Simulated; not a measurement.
# Ta2N monolayer: from the cell to its phonons

How does Ta2N monolayer vibrate, and is this structure a minimum?

Program: an electronic-structure code. Level of theory: DFT PBE, scalar-relativistic, plane waves, PAW. Results are calculated unless marked as measured.

### Step 1. Set-up

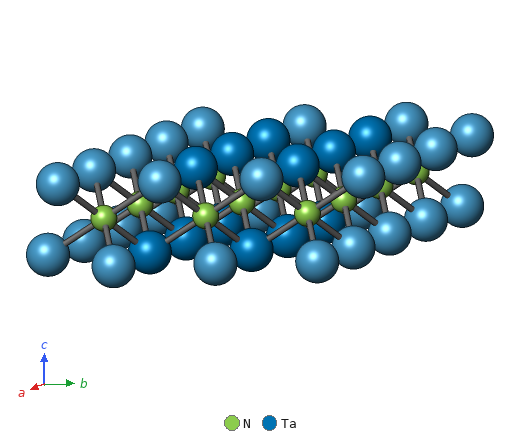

The starting structure, seen slightly off an axis (nitrogen green, tantalum blue). 3×2×1 cells are drawn. Some periodic images of atoms are drawn too.

The cell holds 3 atoms: 1 N and 2 Ta. Cell: a = 3.100 Å, b = 3.100 Å, c = 20.000 Å, α = 90.0°, β = 90.0°, γ = 120.0°. Vacuum lies along c.

### Step 2. Rough relaxation

A rough relaxation comes first, because large forces or stress need no tight tolerances yet.

The program solves this slab on a cell height of its own, 28.6 Å, in place of the one typed.

The input, input.yaml:

```yaml
crystal:
  lattice:
    - [3.1, 0.0, 0.0]
    - [-1.55, 2.68468, 0.0]
    - [0.0, 0.0, 20.0]
  atoms:
    - { symbol: "N", position: [0.0, 0.0, 0.5] }
    - { symbol: Ta, position: [0.333333, 0.666667, 0.56] }
    - { symbol: Ta, position: [0.666667, 0.333333, 0.44] }
  periodic: [true, true, false]
kpoints:
  mp_grid: { grid: [9, 9, 1] }
hamiltonian:
  xc: pbe
scf:
  occupations: { method: gaussian, width: 0.1 }
output:
  forces: true
  stress: true
  eigenvalues: true
relax:
  adjacent_minimum: "off"
  f_tol: 0.05
  max_steps: 80
  cell: { stress_2d_tol: 0.02 }
```

On the command line:

```sh
> dft run input.yaml --threads 4 --pin off --max-ram 14336MiB --backend cpu --events-out ev --progress --plain --runs-dir out
```

Numbers of over 12 decimals in the logs are rounded to 6 here.

The log of the run:

```text
[...]
F+E_penalty+E_count = -20247.84953128 eV   max|allowed force component| = 5.605e-6 eV/Å   (the final SCF, on the basis selected at the relaxed cell)
  cell:  # Å, volume = 236.6346 Å³
    - [3.090942, 0, 0.0]
    - [-1.545471, 2.676834, 0.0]
    - [0.0, 0.0, 28.6]
  atoms:
    - { symbol: N, position: [0, 0, 0.349650] }
    - { symbol: Ta, position: [0.333333, 0.666667, 0.390588] }
    - { symbol: Ta, position: [0.666667, 0.333333, 0.308713] }
[key lines of the parts left out:]
SCF converged after 6 iterations
Free energy (F): -20247.849531 eV
Fermi energy:    -4.765559 eV
P = ½ c Tr σ = -0.0127 N/m
```

Elapsed: 8 s, on 4 threads of Arm Neoverse V1, shared host; peak memory 0.54 GiB.

Step by step:

```
step  energy less that of the first step (eV)  largest force component (eV/Å)  volume (Å³)
   1                                   0.0000                          0.7027       238.02
   2                                  -0.0199                          0.3865       236.66
   3                                  -0.0259                          0.0431       236.27
   4                                  -0.0259                          0.0036       236.70
   5                                  -0.0260                          0.0000       236.63
  6*                                  -0.0255                          0.0000       236.63
```

Relaxation steps marked * repeat the geometry before them on a plane-wave basis chosen anew for their cell, so energy and pressure can jump there.

Forces are held to the 12 operations that the run works with; a distortion that breaks them can't arise in this run.

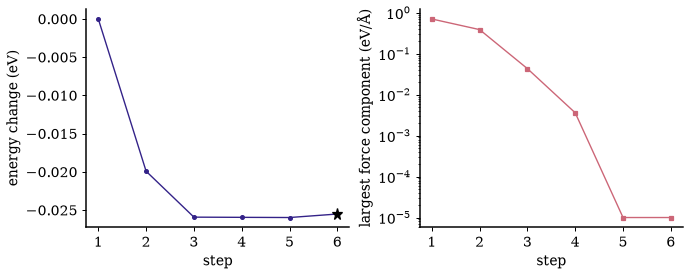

Energy and largest force along the relaxation. Stars mark steps on a basis chosen anew.

```
cell as run  before  after  change
      a (Å)   3.100  3.091  -0.3 %
      b (Å)   3.100  3.091  -0.3 %
```

The atoms that moved most (Å, along periodic axes as changes of fractional coordinates times the final cell, across vacuum about the mean position):

```
atom     dx     dy      dz  length
 Ta3  0.000  0.000   0.029   0.029
 Ta2  0.000  0.000  -0.029   0.029
```

Final coordinates:

```cif
data_structure
_symmetry_space_group_name_H-M 'P 1'
_symmetry_Int_Tables_number 1
_cell_length_a 3.0909
_cell_length_b 3.0909
_cell_length_c 28.6000
_cell_angle_alpha 90.000
_cell_angle_beta 90.000
_cell_angle_gamma 120.000
_cell_volume 236.63
loop_
_atom_site_label
_atom_site_type_symbol
_atom_site_fract_x
_atom_site_fract_y
_atom_site_fract_z
_atom_site_occupancy
N1 N 0.00000 0.00000 0.34965 1
Ta2 Ta 0.33333 0.66667 0.39059 1
Ta3 Ta 0.66667 0.33333 0.30871 1
```

This step gave:

```
gap on the k-mesh : 0 eV
area per atom     : 2.758 Å²
```

### Step 3. Relaxation

The cell and atoms are relaxed, since residual forces and stress would shift the frequencies.

The input, input.yaml:

```yaml
crystal:
  lattice:
    - [3.0909417586, 0.0, 0.0]
    - [-1.5454708793, 2.6768340845, 0.0]
    - [0.0, 0.0, 28.6]
  atoms:
    - { symbol: "N", position: [0.0, 0.0, 0.3496503497] }
    - { symbol: Ta, position: [0.3333333333, 0.6666666667, 0.3905878151] }
    - { symbol: Ta, position: [0.6666666667, 0.3333333333, 0.3087128842] }
  periodic: [true, true, false]
kpoints:
  mp_grid: { grid: [15, 15, 1] }
hamiltonian:
  xc: pbe
scf:
  occupations: { method: gaussian, width: 0.1 }
output:
  forces: true
  stress: true
  eigenvalues: true
  write_density: true
  write_potential: true
  elf: true
  volumetric_format: npy
relax:
  adjacent_minimum: "off"
  f_tol: 0.005
  max_steps: 80
  cell: { stress_2d_tol: 0.02 }
```

The log of the run:

```text
[...]
Crystal: 3 atoms, lattice volume = 236.635 Å³
Basis set: ecut = 420 eV, 4607 PW (Γ), exchange–correlation on 48×48×384 points (8 copies of the dense FFT grid, shifted against one another)
Bands: 20, of which v1, the nominal top of the filled ones, is band 16 counted from 1 (15 counted from 0)
Symmetry: 12 space group operations
[...]
k-points: 27 of 225
[...]
SCF iter   1: F=—  HF=-20247.853826 eV  |F-HF|=—  |Δ(HF+E_count)|=         —  Δρ=5.82e-3  dr2=6.61e-2  ethr=1.77e-3  ⟨swp⟩=11.6  Hψ=4317  notcnv=0
[...]
SCF iter   9: F=-20247.844324 eV  HF=-20247.844324 eV  |F-HF|=2.26e-10  |Δ(HF+E_count)|=   8.08e-9  Δρ=9.86e-8  dr2=2.07e-11  ethr=1.17e-12  ⟨swp⟩=11.3  Hψ=4463  notcnv=0
SCF 1 converged in 9 iterations: F = -20247.844324 eV  dr2 = 2.07e-11
[...]
relax step   1: F+E_penalty+E_count = -20247.84432381 eV  Δ(F+E_penalty+E_count) = +0.000e0 eV  max|allowed force component| = 1.033e-2 eV/Å  Δτ_max = 0.0000 Å  P = -0.035 N/m  Ω = 236.635 Å³  fix = [c, alpha, beta]  reactions: c +0.000 N/m  (9 SCF iters, dr2 threshold 1.00e-7 eV, accepted)
Crystal: 3 atoms, lattice volume = 236.421 Å³
[...]
SCF iter   5: F=-20247.844395 eV  HF=-20247.844395 eV  |F-HF|=1.12e-8  |Δ(HF+E_count)|=   3.12e-8  Δρ=7.74e-7  dr2=1.43e-9  ethr=2.15e-11  ⟨swp⟩=20.4  Hψ=6057  notcnv=0
SCF 2 converged in 5 iterations: F = -20247.844395 eV  dr2 = 1.43e-9
relax step   2: F+E_penalty+E_count = -20247.84439487 eV  Δ(F+E_penalty+E_count) = -7.106e-5 eV  max|allowed force component| = 6.555e-3 eV/Å  Δτ_max = 0.0015 Å  P = +0.030 N/m  Ω = 236.421 Å³  energy of the carried Pulay correction = +6.449e-5 eV  fix = [c, alpha, beta]  reactions: c +0.000 N/m  (5 SCF iters, dr2 threshold 6.67e-9 eV, accepted)
Crystal: 3 atoms, lattice volume = 236.514 Å³
[...]
SCF iter   5: F=-20247.844374 eV  HF=-20247.844374 eV  |F-HF|=3.27e-9  |Δ(HF+E_count)|=   1.05e-8  Δρ=3.41e-7  dr2=3.20e-10  ethr=8.66e-12  ⟨swp⟩=18.0  Hψ=5630  notcnv=0
SCF 3 converged in 5 iterations: F = -20247.844374 eV  dr2 = 3.20e-10
relax step   3: F+E_penalty+E_count = -20247.84437372 eV  Δ(F+E_penalty+E_count) = +2.115e-5 eV  max|allowed force component| = 1.359e-4 eV/Å  Δτ_max = 0.0006 Å  P = -0.001 N/m  Ω = 236.514 Å³  energy of the carried Pulay correction = +3.640e-5 eV  fix = [c, alpha, beta]  reactions: c -0.000 N/m  (5 SCF iters, dr2 threshold 2.69e-9 eV, accepted)
[...]
SCF iter   5: F=-20247.844328 eV  HF=-20247.844328 eV  |F-HF|=5.46e-11  |Δ(HF+E_count)|=  4.00e-11  Δρ=1.55e-8  dr2=6.61e-13  ethr=1.00e-12  ⟨swp⟩=16.7  Hψ=5006  notcnv=0
SCF 4 converged in 5 iterations: F = -20247.844328 eV  dr2 = 6.61e-13
relax step   4: F+E_penalty+E_count = -20247.84432762 eV  Δ(F+E_penalty+E_count) = +4.610e-5 eV  max|allowed force component| = 1.538e-4 eV/Å  Δτ_max = 0.0000 Å  P = -0.002 N/m  Ω = 236.514 Å³  fix = [c, alpha, beta]  reactions: c -0.000 N/m  stress off target by 1.80e-3 N/m on what of the cell is left free  SCF on the basis re-selected at this cell (its energy is not comparable with the rows above)  (5 SCF iters)
[...]
SCF converged after 5 iterations
Free energy (F): -20247.844328 eV
[...]
Internal energy: -20247.838357 eV  (E = F + TS)
E sigma→0 (E₀):  -20247.841342 eV
Entropy (-TS):   -0.005971 eV (-1.990 meV/atom)
Fermi energy:    -4.861254 eV
[...]
--- Forces (eV/Å), atoms counted from 1 ---
  atom   1  N      0.00000000     0.00000000     0.00000000
  atom   2  Ta     0.00000000    -0.00000000    -0.00015380
  atom   3  Ta    -0.00000000     0.00000000     0.00015380
  max |Σ_I F_I| component: 2.71e-20 eV/Å
--- 2D stress c σ (N/m, compression-positive) ---
       -0.001797       0.000000       0.000000
        0.000000      -0.001797      -0.000000
        0.000000      -0.000000      -0.000000
  P = ½ c Tr σ = -0.0018 N/m
--- Band table (eV; the first three rows and the last of 27) ---
  k-point 0: bands = [... 12 lower, -7.5638, -5.8502, -5.6607, -5.4607, -5.4607, -3.4781, -3.4098, -3.4098]
  k-point 1: bands = [... 12 lower, -7.3905, -6.0263, -5.6839, -5.5748, -5.3597, -3.8815, -3.4825, -2.8754]
  k-point 2: bands = [... 12 lower, -7.0376, -6.4671, -6.0930, -5.3420, -5.0740, -3.9430, -3.5034, -2.9656]
  k-point 26: bands = [... 12 lower, -6.2578, -6.2578, -6.2428, -4.5525, -3.3550, -3.3550, -1.6774, -1.6774]
--- Relaxed structure (3 steps of the walk, 3 accepted, 1 SCFs on fresh bases) ---
[...]
cell:  # Å, volume = 236.5143 Å³
    - [3.090156, 0, 0]
    - [-1.545078, 2.676153, 0]
    - [0, 0, 28.6]
  atoms:
    - { symbol: N, position: [0, 0, 0.349650] }
    - { symbol: Ta, position: [0.333333, 0.666667, 0.390618] }
    - { symbol: Ta, position: [0.666667, 0.333333, 0.308683] }
```

Elapsed: 11 s, on 4 threads; peak memory 0.58 GiB.

Little changed from the start: no atom moved by 0.005 Å and no cell edge by 0.1 %.

This step gave:

| Quantity | Value |
| --- | --- |
| area per atom | 2.757 Å² |

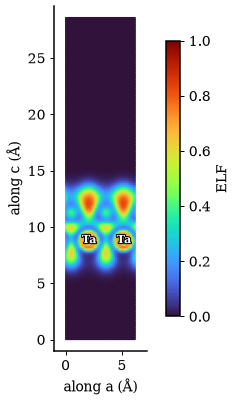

ELF in the ac plane at fractional y = 0.333, with atoms of Ta within 0.2 Å of it. It is the smooth field of the valence electrons, not physical close to the nuclei.

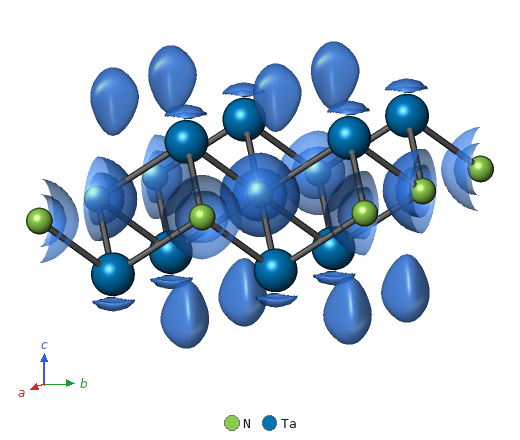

Surface of ELF = 0.75. 2×2×1 cells are drawn.

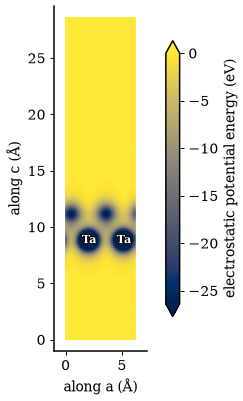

Electrostatic potential energy in the ac plane at fractional y = 0.333, with atoms of Ta within 0.2 Å of it. With pseudopotentials it is smooth inside the atoms' cores, unlike the true potential.

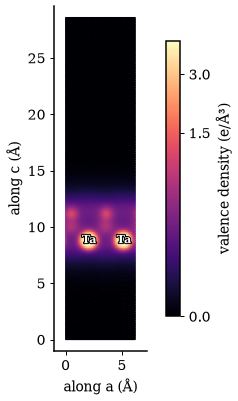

Valence density in the ac plane at fractional y = 0.333, with atoms of Ta within 0.2 Å of it. It is the smooth field of the valence electrons, not physical close to the nuclei. The colour scale is stretched toward low values.

### Step 4. Tight relaxation

Phonons need a cell at rest on their own settings, so the relaxation is repeated with tight tolerances on forces and stress on the k mesh and occupations of the first response run.

The input, input.yaml:

```yaml
crystal:
  lattice:
    - [3.0901557329, 0.0, 0.0]
    - [-1.5450778664, 2.6761533663, 0.0]
    - [0.0, 0.0, 28.6]
  atoms:
    - { symbol: "N", position: [0.0, 0.0, 0.3496503497] }
    - { symbol: Ta, position: [0.3333333333, 0.6666666667, 0.3906180817] }
    - { symbol: Ta, position: [0.6666666667, 0.3333333333, 0.3086826176] }
  periodic: [true, true, false]
kpoints:
  mp_grid: { grid: [18, 18, 1] }
hamiltonian:
  xc: pbe
scf:
  occupations: { method: methfessel_paxton, width: 0.2 }
output:
  forces: true
  stress: true
  eigenvalues: true
relax:
  adjacent_minimum: "off"
  f_tol: 0.001
  max_steps: 60
  cell: { stress_2d_tol: 0.002 }
```

The log of the run:

```text
[...]
Crystal: 3 atoms, lattice volume = 236.514 Å³
Basis set: ecut = 420 eV, 4607 PW (Γ), exchange–correlation on 48×48×384 points (8 copies of the dense FFT grid, shifted against one another)
Bands: 20, of which v1, the nominal top of the filled ones, is band 16 counted from 1 (15 counted from 0)
Symmetry: 12 space group operations
[...]
k-points: 37 of 324
[...]
--- Relaxed structure (4 steps of the walk, 4 accepted, 1 SCFs on fresh bases) ---
[...]
cell:  # Å, volume = 236.8873 Å³
    - [3.092592, -2.8890217823323504e-11, 0]
    - [-1.546296, 2.678263, 0]
    - [0, 0, 28.6]
  atoms:
    - { symbol: N, position: [0, 0, 0.349650] }
    - { symbol: Ta, position: [0.333333, 0.666667, 0.390503] }
    - { symbol: Ta, position: [0.666667, 0.333333, 0.308798] }
[key lines of the parts left out:]
SCF converged after 7 iterations
Free energy (F): -20247.839004 eV
Fermi energy:    -4.803574 eV
P = ½ c Tr σ = 0.0006 N/m
```

Run time: 16 s. Hardware: 4 threads; peak memory 0.61 GiB; 61 s of CPU time.

Little changed from the start: no atom moved by 0.005 Å and no cell edge by 0.1 %.

Numbers from this step:

* area per atom: 2.761 Å²

The largest force component left is 0.28 meV/Å, within the tolerances set.

### Step 5. Zone-centre response

The zone centre comes first: it holds the modes that light can see, as far as symmetry allows. No field response is asked, since the mesh shows no gap.

input.yaml, the sections that differ from step 4:

```yaml
crystal:
  lattice:
    - [3.0925915406, 0.0, 0.0]
    - [-1.5462957703, 2.6782628377, 0.0]
    - [0.0, 0.0, 28.6]
  atoms:
    - { symbol: "N", position: [0.0, 0.0, 0.3496503497] }
    - { symbol: Ta, position: [0.3333333333, 0.6666666667, 0.3905031094] }
    - { symbol: Ta, position: [0.6666666667, 0.3333333333, 0.30879759] }
  periodic: [true, true, false]
output:
  eigenvalues: true
phonons:
  method: dfpt
# kpoints, hamiltonian, scf: as in step 4
# relax: removed
```

The log of the run:

```text
Warning: crystal.symmetry: narrowed to the stabiliser of the run's FFT grids — unitary ops 12 → 6. A phonons.method: dfpt run fills in the rows of the dynamical matrix that it does not solve by its symmetry operations, which is exact only for operations that map its FFT grids onto themselves: filled in by any other, the frequencies could depend on the order in which like atoms are typed, or, by more than the grids' own error, on where the crystal sits among the grids' points. Excluded: 6 operations. The run can therefore solve more perturbations, solve them on more k-points, or both, and cost more. [rest of the remark cut]
[...]
Crystal: 3 atoms, lattice volume = 236.887 Å³
Basis set: ecut = 420 eV, 4607 PW (Γ), exchange–correlation on 48×48×384 points (8 copies of the dense FFT grid, shifted against one another)
Bands: 20, of which v1, the nominal top of the filled ones, is band 16 counted from 1 (15 counted from 0)
Symmetry: 12 space group operations
k-points: 91 of 324 (irreducible under 2 space group operations, time reversal used)
[...]
SCF iter   1: F=—  HF=-20247.847888 eV  |F-HF|=—  |Δ(HF+E_count)|=         —  Δρ=5.71e-3  dr2=6.37e-2  ethr=1.77e-3  ⟨swp⟩=11.2  Hψ=14502  notcnv=0
[...]
SCF iter  10: F=-20247.839004 eV  HF=-20247.839004 eV  |F-HF|=7.28e-12  |Δ(HF+E_count)|=  4.69e-10  S|Δr|=    0.00e0  Δρ=7.95e-9  dr2=3.50e-13  ethr=1.00e-12  ⟨swp⟩=16.7  Hψ=15787  notcnv=0
SCF 1 converged in 10 iterations: F = -20247.839004 eV  dr2 = 3.50e-13
[...]
DFPT response loops at Γ: preconditioner auto → none (partly filled bands, converged f_vac=0.746); β = 0.50; Broyden in place of MSR1
SCF converged after 10 iterations
[...]
Free energy (F): -20247.839004 eV
[...]
Internal energy: -20247.841914 eV  (E = F + TS)
E sigma→0 (E₀):  -20247.839732 eV
Entropy (-TS):   0.002910 eV (0.970 meV/atom)
Fermi energy:    -4.803575 eV
[...]
--- Band table (eV; the first three rows and the last of 91) ---
  k-point 0: bands = [... 12 lower, -7.5293, -5.8351, -5.6190, -5.4435, -5.4435, -3.4429, -3.3831, -3.3831]
  k-point 1: bands = [... 12 lower, -7.4051, -5.9622, -5.6049, -5.5505, -5.3737, -3.8205, -3.4377, -2.8672]
  k-point 2: bands = [... 12 lower, -7.1148, -6.2802, -5.9451, -5.4071, -5.1725, -3.9145, -3.4878, -2.9055]
  k-point 90: bands = [... 12 lower, -7.2729, -6.3824, -5.7340, -4.7458, -3.1328, -2.9908, -1.8957, -1.5248]
--- Phonons (Γ-DFPT): 6 representative perturbations + reference, on 91 of 324 k-points (Σ response iterations 32) ---
  ASR residual: 9.689e-6 → 0.000e0 eV/Å²; symmetrization residual: 5.918e-6 eV/Å²
  The last average, over the group as it would stand without the narrowing to the FFT grids, took up to 2.828e-6 eV/Å² of the zone centre's force constants
  ASR residual per site (eV/Å²): 9.69e-6 2.57e-6 7.93e-6
  Γ frequencies (cm⁻¹): 0.00 0.00 0.00 112.42 112.42 177.89 513.39 513.39 562.60
  non-analytic LO–TO correction: not included (Born effective charges unavailable; polar crystals: no LO–TO splitting at Γ)
```

The job ended after 94 s (4 threads; peak memory 1.6 GiB; 6 min of CPU time).

Reading the cycles: dr2 is the Hartree energy of the density residual (eV), the measure of convergence; HF is the Harris–Foulkes estimate of the energy, which meets the free energy F at convergence.

Numbers from this step:

| Item | Value |
| --- | --- |
| sum-rule residual before enforcement | 9.69e-6 eV/Å² |
| point group | -3m |
| highest optical mode at the zone centre (no LO-TO term) | 562.6 cm⁻¹ |
| lowest optical zone-centre mode | 112.4 cm⁻¹ |

Patterns of degenerate modes are one choice out of their space. The modes at Γ (shares of kinetic energy by element, %):

```
mode  frequency (cm⁻¹)  symmetry  N %  Ta %
   1               0.0  acoustic    4    96
   2               0.0  acoustic    4    96
   3               0.0  acoustic    4    96
   4             112.4        Eg    0   100
   5             112.4        Eg    0   100
   6             177.9       A1g    0   100
   7             513.4        Eu   96     4
   8             513.4        Eu   96     4
   9             562.6       A2u   96     4
```

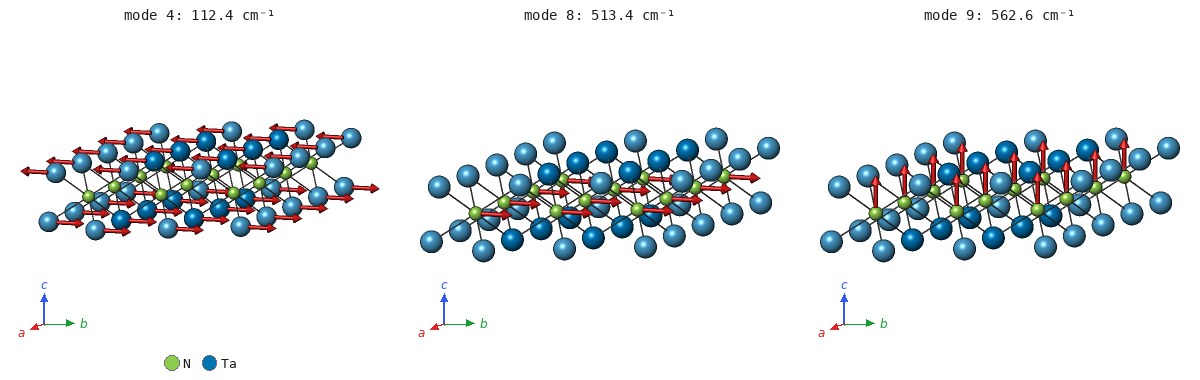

Displacement patterns of modes 4, 8 and 9 at Γ; arrows are exaggerated. 3×2×1 cells are drawn. Some periodic images of atoms are drawn too.

Before it was imposed, the acoustic sum rule was missed by 9.7e-6 eV/Å². Small misses are needed for a sound result but don't prove that mesh and cutoff are converged. The lowest optical mode is real, 112 cm⁻¹.

(Continued in part 2 of 2.)

[Logs are printed without paths, hosts, clocks, repeated set-up lines and the standing remarks that a program may print on its own settings, such as how far it seeks lower states.]

[Hosts, paths, dates, database ids (printed as entryN), source tags and the programs' standing remarks are cut or masked in the printed files.]
